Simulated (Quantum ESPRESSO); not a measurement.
# SrZrO3, cubic perovskite type, strained in the (001) plane, stepped through biaxial strain in the plane, part 5 of 8

Aim: how the results for SrZrO3, cubic perovskite type, strained in the (001) plane change with biaxial strain in the plane.

Quantum ESPRESSO 7.5; plane-wave DFT, PBE, GBRV ultrasoft pseudopotentials.

So far. Step 2 (Variable-cell relaxation of the reference):  The last row is no step: it is a fresh SCF in the final cell with a new plane-wave basis, +1 meV from the row before. Step 3 (Variable-cell relaxation, -4 %):  The last row is no step: it is a fresh SCF in the final cell with a new plane-wave basis, -2 meV from the row before.

The structure was built from a prototype and need not be the compound's stable phase.

## 6. Variable-cell relaxation, -3 %

m1.relax.in

```
&control
  prefix = 'm1.relax'
  outdir = './out'
  pseudo_dir = './pseudo'
  nstep = 40
  forc_conv_thr = 0.001
  calculation = 'vc-relax'
/
&system
  ibrav = 0
  nat = 5
  ntyp = 3
  ecutwfc = 50
  ecutrho = 250
  occupations = 'fixed'
/
&electrons
  conv_thr = 1e-10
  mixing_beta = 0.6
  electron_maxstep = 120
/
&ions
/
&cell
  cell_dofree = 'z'
  press_conv_thr = 0.3
/
ATOMIC_SPECIES
  Sr  87.6200  sr_pbe_v1.uspp.F.UPF
  O   15.9990  o_pbe_v1.2.uspp.F.UPF
  Zr  91.2240  zr_pbe_v1.uspp.F.UPF
CELL_PARAMETERS angstrom
  4.04631595750000 0.00000000000000 0.00000000000000
  0.00000000000000 4.04631595750000 0.00000000000000
  0.00000000000000 0.00000000000000 4.17145975000000
ATOMIC_POSITIONS crystal
  Sr  0.000000000000 0.000000000000 0.000000000000
  O   0.500000000000 0.500000000000 0.000000000000
  Zr  0.500000000000 0.500000000000 0.500000000000
  O   0.500000000000 0.000000000000 0.500000000000
  O   0.000000000000 0.500000000000 0.500000000000
K_POINTS automatic
  6 6 6 0 0 0
```

The run is started by

```console
OMP_NUM_THREADS=1 mpirun -n 4 pw.x -nk 4 -in m1.relax.in > m1.relax.out
```

The log of the run:

```text
[banner, memory and clock lines left out]
Program PWSCF v.7.5 starts
[...]
Message from routine setup:
[...]
number of electrons       =        40.00
     number of Kohn-Sham states=           20
     kinetic-energy cutoff     =      50.0000  Ry
     charge density cutoff     =     250.0000  Ry
[...]
number of k points=    40
[...]
Dense  grid:    30775 G-vectors     FFT dimensions: (  40,  40,  40)
[...]
negative rho (up, down):  1.219E-01 0.000E+00
     Starting wfcs are   38 randomized atomic wfcs
[...]
negative rho (up, down):  1.247E-01 0.000E+00
[...]
estimated scf accuracy    <       1.75365062 Ry
[...]
negative rho (up, down):  1.264E-01 0.000E+00
[...]
estimated scf accuracy    <       1.75770502 Ry
[...]
negative rho (up, down):  1.279E-01 0.000E+00
[...]
estimated scf accuracy    <       0.02154766 Ry
[...]
negative rho (up, down):  1.284E-01 0.000E+00
[...]
estimated scf accuracy    <       0.05592293 Ry
[...]
negative rho (up, down):  1.290E-01 0.000E+00
[...]
estimated scf accuracy    <       0.00363179 Ry
[...]
negative rho (up, down):  1.293E-01 0.000E+00
[...]
estimated scf accuracy    <       0.00525227 Ry
[...]
negative rho (up, down):  1.291E-01 0.000E+00
[...]
estimated scf accuracy    <       0.00008276 Ry
[...]
negative rho (up, down):  1.292E-01 0.000E+00
[...]
estimated scf accuracy    <       0.00023102 Ry
[...]
negative rho (up, down):  1.292E-01 0.000E+00
[...]
estimated scf accuracy    <       0.00000650 Ry
[...]
negative rho (up, down):  1.292E-01 0.000E+00
[...]
estimated scf accuracy    <       0.00000196 Ry
[...]
negative rho (up, down):  1.292E-01 0.000E+00
[...]
estimated scf accuracy    <       0.00000087 Ry
[...]
negative rho (up, down):  1.292E-01 0.000E+00
[...]
estimated scf accuracy    <       0.00000035 Ry
[...]
negative rho (up, down):  1.292E-01 0.000E+00
[...]
estimated scf accuracy    <          1.4E-09 Ry
[...]
negative rho (up, down):  1.292E-01 0.000E+00
[...]
estimated scf accuracy    <          5.5E-09 Ry
[...]
negative rho (up, down):  1.292E-01 0.000E+00
[...]
estimated scf accuracy    <          1.1E-09 Ry
[...]
negative rho (up, down):  1.292E-01 0.000E+00
[...]
estimated scf accuracy    <          8.5E-10 Ry
[...]
negative rho (up, down):  1.292E-01 0.000E+00
[...]
highest occupied level (ev):     9.7422
!    total energy              =    -266.94268856 Ry
     estimated scf accuracy    <          5.5E-11 Ry
[...]
one-electron contribution =     -57.20269252 Ry
     hartree contribution      =      51.65609064 Ry
     xc contribution           =     -58.42453614 Ry
     ewald contribution        =    -202.97155053 Ry
     convergence has been achieved in  17 iterations
     negative rho (up, down):  1.292E-01 0.000E+00
[...]
Total force =     0.000000     Total SCF correction =     0.000000
[...]
negative rho (up, down):  1.292E-01 0.000E+00
[...]
negative rho (up, down):  1.293E-01 0.000E+00
[...]
negative rho (up, down):  1.293E-01 0.000E+00
[...]
estimated scf accuracy    <       0.00005850 Ry
[...]
negative rho (up, down):  1.293E-01 0.000E+00
[...]
estimated scf accuracy    <       0.00001862 Ry
[...]
negative rho (up, down):  1.293E-01 0.000E+00
[...]
estimated scf accuracy    <       0.00000577 Ry
[...]
negative rho (up, down):  1.293E-01 0.000E+00
[...]
estimated scf accuracy    <       0.00000025 Ry
[...]
negative rho (up, down):  1.293E-01 0.000E+00
[...]
estimated scf accuracy    <       0.00000010 Ry
[...]
negative rho (up, down):  1.293E-01 0.000E+00
[...]
estimated scf accuracy    <          8.7E-09 Ry
[...]
negative rho (up, down):  1.293E-01 0.000E+00
[...]
estimated scf accuracy    <          7.0E-09 Ry
[...]
negative rho (up, down):  1.293E-01 0.000E+00
[...]
estimated scf accuracy    <          2.1E-10 Ry
[...]
negative rho (up, down):  1.293E-01 0.000E+00
[...]
estimated scf accuracy    <          1.7E-10 Ry
[...]
negative rho (up, down):  1.293E-01 0.000E+00
[...]
highest occupied level (ev):     9.6432
!    total energy              =    -266.94361347 Ry
     estimated scf accuracy    <          6.0E-12 Ry
[...]
one-electron contribution =     -58.05597505 Ry
     hartree contribution      =      51.89274417 Ry
     xc contribution           =     -58.39786229 Ry
     ewald contribution        =    -202.38252030 Ry
     convergence has been achieved in  10 iterations
     negative rho (up, down):  1.293E-01 0.000E+00
[...]
Total force =     0.000000     Total SCF correction =     0.000000
[...]
negative rho (up, down):  1.293E-01 0.000E+00
[...]
negative rho (up, down):  1.293E-01 0.000E+00
[...]
negative rho (up, down):  1.293E-01 0.000E+00
[...]
estimated scf accuracy    <       0.00003579 Ry
[...]
negative rho (up, down):  1.293E-01 0.000E+00
[...]
estimated scf accuracy    <       0.00000861 Ry
[...]
negative rho (up, down):  1.293E-01 0.000E+00
[...]
estimated scf accuracy    <       0.00000242 Ry
[...]
negative rho (up, down):  1.293E-01 0.000E+00
[...]
estimated scf accuracy    <       0.00000011 Ry
[...]
negative rho (up, down):  1.293E-01 0.000E+00
[...]
estimated scf accuracy    <       0.00000005 Ry
[...]
negative rho (up, down):  1.293E-01 0.000E+00
[...]
estimated scf accuracy    <          3.8E-09 Ry
[...]
negative rho (up, down):  1.293E-01 0.000E+00
[...]
estimated scf accuracy    <          4.3E-09 Ry
[...]
negative rho (up, down):  1.293E-01 0.000E+00
[...]
estimated scf accuracy    <          8.9E-11 Ry
[...]
negative rho (up, down):  1.293E-01 0.000E+00
[...]
estimated scf accuracy    <          6.1E-11 Ry
[...]
negative rho (up, down):  1.293E-01 0.000E+00
[...]
estimated scf accuracy    <          1.5E-12 Ry
[...]
negative rho (up, down):  1.293E-01 0.000E+00
[...]
highest occupied level (ev):     9.5661
!    total energy              =    -266.94385276 Ry
     estimated scf accuracy    <          7.7E-14 Ry
[...]
one-electron contribution =     -58.73050604 Ry
     hartree contribution      =      52.08254369 Ry
     xc contribution           =     -58.37747349 Ry
     ewald contribution        =    -201.91841691 Ry
     convergence has been achieved in  11 iterations
     negative rho (up, down):  1.293E-01 0.000E+00
[...]
Total force =     0.000000     Total SCF correction =     0.000000
[...]
negative rho (up, down):  1.293E-01 0.000E+00
[...]
negative rho (up, down):  1.293E-01 0.000E+00
[...]
negative rho (up, down):  1.293E-01 0.000E+00
[...]
estimated scf accuracy    <       0.00000025 Ry
[...]
negative rho (up, down):  1.293E-01 0.000E+00
[...]
estimated scf accuracy    <       0.00000006 Ry
[...]
negative rho (up, down):  1.293E-01 0.000E+00
[...]
estimated scf accuracy    <       0.00000002 Ry
[...]
negative rho (up, down):  1.293E-01 0.000E+00
[...]
estimated scf accuracy    <          6.4E-10 Ry
[...]
negative rho (up, down):  1.293E-01 0.000E+00
[...]
estimated scf accuracy    <          3.6E-10 Ry
[...]
negative rho (up, down):  1.293E-01 0.000E+00
[...]
estimated scf accuracy    <          2.7E-11 Ry
[...]
negative rho (up, down):  1.293E-01 0.000E+00
[...]
estimated scf accuracy    <          3.0E-11 Ry
[...]
negative rho (up, down):  1.293E-01 0.000E+00
[...]
highest occupied level (ev):     9.5596
!    total energy              =    -266.94385428 Ry
     estimated scf accuracy    <          9.8E-13 Ry
[...]
one-electron contribution =     -58.78732306 Ry
     hartree contribution      =      52.09864043 Ry
     xc contribution           =     -58.37578445 Ry
     ewald contribution        =    -201.87938719 Ry
     convergence has been achieved in   8 iterations
     negative rho (up, down):  1.293E-01 0.000E+00
[...]
Total force =     0.000000     Total SCF correction =     0.000000
[...]
negative rho (up, down):  1.293E-01 0.000E+00
[...]
number of electrons       =        40.00
     number of Kohn-Sham states=           20
     kinetic-energy cutoff     =      50.0000  Ry
     charge density cutoff     =     250.0000  Ry
[...]
number of k points=    40
[...]
Dense  grid:    31241 G-vectors     FFT dimensions: (  40,  40,  45)
[...]
negative rho (up, down):  1.231E-01 0.000E+00
     Starting wfcs are   38 randomized atomic wfcs
[...]
negative rho (up, down):  1.262E-01 0.000E+00
[...]
estimated scf accuracy    <       1.72862723 Ry
[...]
negative rho (up, down):  1.279E-01 0.000E+00
[...]
estimated scf accuracy    <       1.75974687 Ry
[...]
negative rho (up, down):  1.297E-01 0.000E+00
[...]
estimated scf accuracy    <       0.01966605 Ry
[...]
negative rho (up, down):  1.303E-01 0.000E+00
[...]
estimated scf accuracy    <       0.05196268 Ry
[...]
negative rho (up, down):  1.311E-01 0.000E+00
[...]
estimated scf accuracy    <       0.00907708 Ry
[...]
negative rho (up, down):  1.313E-01 0.000E+00
[...]
estimated scf accuracy    <       0.00493457 Ry
[...]
negative rho (up, down):  1.311E-01 0.000E+00
[...]
estimated scf accuracy    <       0.00023425 Ry
[...]
negative rho (up, down):  1.312E-01 0.000E+00
[...]
estimated scf accuracy    <       0.00025637 Ry
[...]
negative rho (up, down):  1.312E-01 0.000E+00
[...]
estimated scf accuracy    <       0.00000381 Ry
[...]
negative rho (up, down):  1.312E-01 0.000E+00
[...]
estimated scf accuracy    <       0.00001386 Ry
[...]
negative rho (up, down):  1.312E-01 0.000E+00
[...]
estimated scf accuracy    <       0.00000052 Ry
[...]
negative rho (up, down):  1.312E-01 0.000E+00
[...]
estimated scf accuracy    <       0.00000025 Ry
[...]
negative rho (up, down):  1.312E-01 0.000E+00
[...]
estimated scf accuracy    <       0.00000003 Ry
[...]
negative rho (up, down):  1.312E-01 0.000E+00
[...]
estimated scf accuracy    <          2.8E-09 Ry
[...]
negative rho (up, down):  1.312E-01 0.000E+00
[...]
estimated scf accuracy    <          9.7E-10 Ry
[...]
negative rho (up, down):  1.312E-01 0.000E+00
[...]
estimated scf accuracy    <          3.8E-10 Ry
[...]
negative rho (up, down):  1.312E-01 0.000E+00
[...]
highest occupied level (ev):     9.5596
!    total energy              =    -266.94394056 Ry
     estimated scf accuracy    <          9.0E-13 Ry
[...]
one-electron contribution =     -58.78744773 Ry
     hartree contribution      =      52.09869973 Ry
     xc contribution           =     -58.37580537 Ry
     ewald contribution        =    -201.87938718 Ry
     convergence has been achieved in  17 iterations
     negative rho (up, down):  1.312E-01 0.000E+00
[...]
Total force =     0.000000     Total SCF correction =     0.000000
[...]
negative rho (up, down):  1.312E-01 0.000E+00
[...]
```

The job ended after 78 s (4 MPI ranks of Arm Neoverse V1, shared host; peak memory 0.4 GiB).

Relaxation path:

```
step  energy less that of the first step (eV)  largest force (eV/Å)  volume (Å³)
   1                                   0.0000                0.0000        68.30
   2                                  -0.0126                0.0000        68.87
   3                                  -0.0158                0.0000        69.32
   4                                  -0.0159                0.0000        69.36
   5                                  -0.0170                0.0000        69.36
```

```
conventional cell, symmetrised  before  after  change
                         a (Å)   4.046  4.046  +0.0 %
                         b (Å)   4.046  4.046  +0.0 %
                         c (Å)   4.171  4.236  +1.6 %
              volume (Å³/atom)   13.66  13.87  +1.6 %
```

Final coordinates:

```xyz
5
Lattice="4.0463 0.0000 0.0000 0.0000 4.0463 0.0000 0.0000 0.0000 4.2362" Properties=species:S:1:pos:R:3 pbc="T T T"
Sr    0.0000    0.0000    0.0000
O     2.0232    2.0232    0.0000
Zr    2.0232    2.0232    2.1181
O     2.0232    0.0000    2.1181
O     0.0000    2.0232    2.1181
```

 The last row is no step: it is a fresh SCF in the final cell with a new plane-wave basis, -1 meV from the row before.

This step gave:

* free energy: -3631.9573 eV
* valence top, on the run's zero: 9.560 eV

## 7. SCF with pw.x, -3 %

m1.scf.in

```
&control
  prefix = 'm1.scf'
  outdir = './out'
  pseudo_dir = './pseudo'
  calculation = 'scf'
  tprnfor = .true.
/
&system
  ibrav = 0
  nat = 5
  ntyp = 3
  ecutwfc = 40
  ecutrho = 200
  occupations = 'fixed'
  nbnd = 24
/
&electrons
  conv_thr = 1e-09
  mixing_beta = 0.6
  electron_maxstep = 120
/
ATOMIC_SPECIES
  Sr  87.6200  sr_pbe_v1.uspp.F.UPF
  O   15.9990  o_pbe_v1.2.uspp.F.UPF
  Zr  91.2240  zr_pbe_v1.uspp.F.UPF
CELL_PARAMETERS angstrom
  4.04631595800000 0.00000000000000 0.00000000000000
  0.00000000000000 4.04631595800000 0.00000000000000
  0.00000000000000 0.00000000000000 4.23620355100000
ATOMIC_POSITIONS crystal
  Sr  0.000000000000 0.000000000000 0.000000000000
  O   0.500000000000 0.500000000000 0.000000000000
  Zr  0.500000000000 0.500000000000 0.500000000000
  O   0.500000000000 0.000000000000 0.500000000000
  O   0.000000000000 0.500000000000 0.500000000000
K_POINTS automatic
  6 6 6 0 0 0
```

The run is started by

```console
OMP_NUM_THREADS=1 mpirun -n 4 pw.x -nk 4 -in m1.scf.in > m1.scf.out
```

The log of the run:

```text
[banner, memory and clock lines left out]
Program PWSCF v.7.5 starts
[...]
Message from routine setup:
[...]
number of electrons       =        40.00
     number of Kohn-Sham states=           24
     kinetic-energy cutoff     =      40.0000  Ry
     charge density cutoff     =     200.0000  Ry
[...]
number of k points=    40
[...]
Dense  grid:    22353 G-vectors     FFT dimensions: (  36,  36,  40)
[...]
negative rho (up, down):  1.235E-01 0.000E+00
     Starting wfcs are   38 randomized atomic wfcs
[...]
negative rho (up, down):  1.264E-01 0.000E+00
[...]
estimated scf accuracy    <       1.76018128 Ry
[...]
negative rho (up, down):  1.280E-01 0.000E+00
[...]
estimated scf accuracy    <       1.96290510 Ry
[...]
negative rho (up, down):  1.294E-01 0.000E+00
[...]
estimated scf accuracy    <       0.01710185 Ry
[...]
negative rho (up, down):  1.310E-01 0.000E+00
[...]
estimated scf accuracy    <       0.00991275 Ry
[...]
negative rho (up, down):  1.311E-01 0.000E+00
[...]
estimated scf accuracy    <       0.00107309 Ry
[...]
negative rho (up, down):  1.311E-01 0.000E+00
[...]
estimated scf accuracy    <       0.00037382 Ry
[...]
negative rho (up, down):  1.312E-01 0.000E+00
[...]
estimated scf accuracy    <       0.00002084 Ry
[...]
negative rho (up, down):  1.311E-01 0.000E+00
[...]
estimated scf accuracy    <       0.00000208 Ry
[...]
negative rho (up, down):  1.312E-01 0.000E+00
[...]
estimated scf accuracy    <       0.00000020 Ry
[...]
negative rho (up, down):  1.312E-01 0.000E+00
[...]
estimated scf accuracy    <       0.00000002 Ry
[...]
negative rho (up, down):  1.312E-01 0.000E+00
[...]
estimated scf accuracy    <          9.9E-09 Ry
[...]
negative rho (up, down):  1.312E-01 0.000E+00
[...]
highest occupied, lowest unoccupied level (ev):     9.5600   12.8789
!    total energy              =    -266.94285943 Ry
     estimated scf accuracy    <          6.2E-11 Ry
[...]
one-electron contribution =     -58.78633726 Ry
     hartree contribution      =      52.09832165 Ry
     xc contribution           =     -58.37545665 Ry
     ewald contribution        =    -201.87938717 Ry
     convergence has been achieved in  12 iterations
     negative rho (up, down):  1.312E-01 0.000E+00
[...]
Total force =     0.000000     Total SCF correction =     0.000000
[...]
```

It took 11 s on 4 MPI ranks; peak memory 0.32 GiB.

This step gave:

| Quantity | Value |
| --- | --- |
| free energy | -3631.9426 eV |
| conduction bottom, on the run's zero | 12.88 eV |
| gap by band count | 3.319 eV |

## 8. Complex bands with pwcond.x, -3 %

m1.cbs.in

```
&inputcond
  outdir = './out'
  prefixl = 'm1.scf'
  band_file = 'm1.cbs'
  ikind = 0
  ewind = 4.0
  epsproj = 1e-05
  nz1 = 7
  energy0 = 5.55
  denergy = -0.15
/
3
  0.00000000 0.00000000 1.00000000
  0.50000000 0.00000000 1.00000000
  0.50000000 0.50000000 1.00000000
45
```

The run is started by

```console
OMP_NUM_THREADS=1 mpirun -n 4 pwcond.x -in m1.cbs.in > m1.cbs.out
```

The log of the run:

```text
[banner, memory and clock lines left out]
Program PWCOND v.7.5 starts
[citation notice left out]

[...]
./out/m1.scf.save/

[...]
negative rho (up, down):  1.312E-01 0.000E+00
     Reading collected, re-writing distributed wavefunctions

===== INPUT FILE containing the left lead =====

     GEOMETRY:

     lattice parameter (alat)  =       7.6464  a.u.
     the volume                =     468.0508 (a.u.)^3
     the cross section         =      58.4679 (a.u.)^2
     l of the unit cell        =       1.0469 (alat)
[...]
0.1885833  -0.0000000  -0.9000000
 Left moving states:
   k1(2pi/a)   k2(2pi/a)   E-Ef (eV)
   0.0281040   0.0000000  -0.9000000
  -0.1885833  -0.0000000  -0.9000000
  -0.1885833  -0.0000000  -0.9000000

---  E-Ef =   -1.0500000  k =    0.5000000   0.5000000
---  ie =         45  ik =          3
 Nchannels of the left tip =            3
 Right moving states:
   k1(2pi/a)   k2(2pi/a)   E-Ef (eV)
  -0.0751456   0.0000000  -1.0500000
   0.1485989  -0.0000000  -1.0500000
   0.1485989  -0.0000000  -1.0500000
 Left moving states:
   k1(2pi/a)   k2(2pi/a)   E-Ef (eV)
   0.0751456   0.0000000  -1.0500000
  -0.1485989  -0.0000000  -1.0500000
  -0.1485989  -0.0000000  -1.0500000

[...]
```

It took 2.3 min on 4 MPI ranks; peak memory 0.29 GiB; 9.3 min of CPU time.

K across = (0, 0) in the cell's reciprocal vectors; values within 0.0025 1/Å of each other count once, columns are sorted by size at each energy, a dash where no further value was kept. Im kz of the slowest decaying states against energy, zero at the highest filled level of the SCF mesh:

```
energy (eV)  decay 1 (Å⁻¹)  decay 2 (Å⁻¹)  decay 3 (Å⁻¹)
     -1.050          0.216          0.413          0.658
     -0.450           0.38          0.406          0.475
      0.000          0.152          0.284          0.462
      0.450          0.209          0.341          0.492
      1.050          0.254          0.354          0.509
      1.500          0.274          0.343          0.508
      1.950          0.287          0.317          0.499
      2.550          0.255          0.292          0.473
      3.000          0.172          0.287          0.443
      3.450          0.201          0.271          0.402
      4.050          0.219           0.26           0.32
      4.500          0.131          0.216          0.326
      4.950          0.193          0.362          0.462
      5.550          0.326          0.467          0.688
```

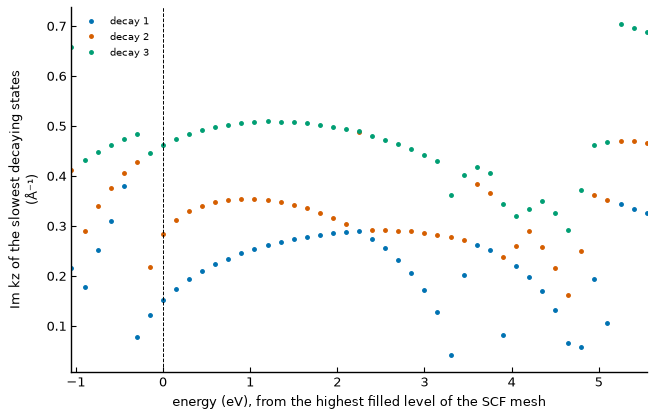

Im kz of the slowest decaying states against energy.

(Part 5 of 8 ends here.)

[Logs are printed without paths, hosts, clocks, repeated set-up lines and the standing remarks that a program may print on its own settings, such as how far it seeks lower states.]

[Hosts, paths, dates, database ids (printed as entryN), source tags and the programs' standing remarks are cut or masked in the printed files.]

[Maps of the electrostatic potential energy from the unnamed code leave out the sawtooth potential of an applied field or a dipole correction, so their vacuum need not be flat; planar profiles and work functions include it.]
